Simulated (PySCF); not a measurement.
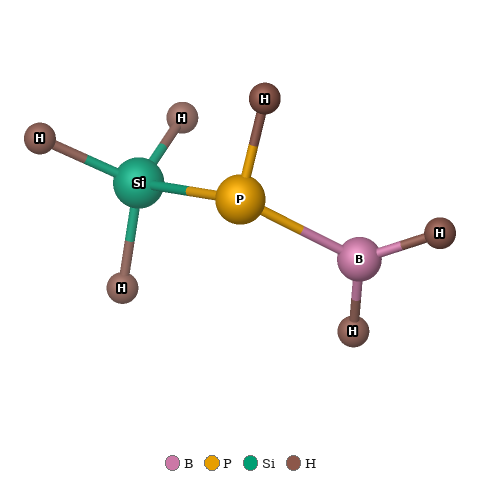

Structure of BSiPH₆, SMILES BP[SiH3].

Simulated rotational absorption lines between 26 and 40 GHz at 10 K: rigid rotor with the equilibrium constants and dipole of one optimised conformer (PBE0-D3(BJ)/def2-SVP, PySCF), commonest isotopes; no centrifugal distortion, hyperfine structure, internal rotation or nuclear-spin weights; lines within 1 MHz of each other are summed.

> What are the rotational constants, and what kind of rotor is it?

Rotational constants A, B, C = 14.69, 3.761, 3.195 GHz; Ray's κ = −0.90, a near-prolate asymmetric top.

> Assign the strongest lines, as J(Ka,Kc).

```
  GHz   upper   lower  type  relative intensity
39.88  6(1,6)  5(1,5)     a                1.00
34.36  5(0,5)  4(0,4)     a                0.79
36.10  5(1,4)  4(1,3)     a                0.78
33.28  5(1,5)  4(1,4)     a                0.68
35.15  5(2,3)  4(2,2)     a                0.56
34.73  5(2,4)  4(2,3)     a                0.54
27.61  4(0,4)  3(0,3)     a                0.47
28.91  4(1,3)  3(1,2)     a                0.45
```

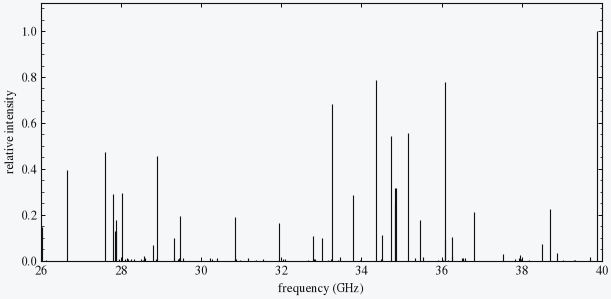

Known limits of this run: coarse grid, loose stop and no frequency check, small forces are noise and the end may be a saddle.

The PBE0-D3(BJ)/def2-SVP geometry optimisation behind this (9 atoms in its input) took 14 s on one thread of Arm Neoverse V2, with a peak memory of 0.35 GiB. The host was shared with other jobs.
